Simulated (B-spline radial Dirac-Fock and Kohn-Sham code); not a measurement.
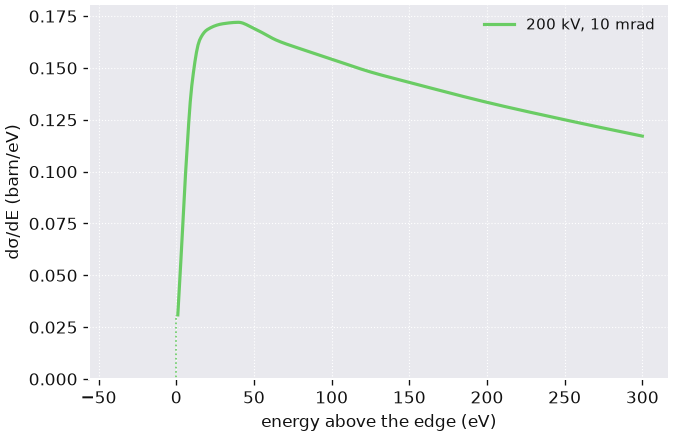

Energy-differential cross section of an inner-shell edge in electron energy loss, for the beam voltage and collection angle in the key. System: neutral protactinium, M4 (3d3/2) edge at 3611.0 eV. The calculation used the first Born approximation on oscillator strengths in a Dirac–Hartree–Slater potential with a Latter tail, continuum alone (no white lines or fine structure) (a B-spline radial code).

**What shape has the edge at 200 kV, 10 mrad?**

A delayed maximum about 40 eV above the edge; the outgoing f wave must pass a centrifugal barrier.

**What partial cross section goes with a 100 eV window at 200 kV, 10 mrad?**

15.6 barn.
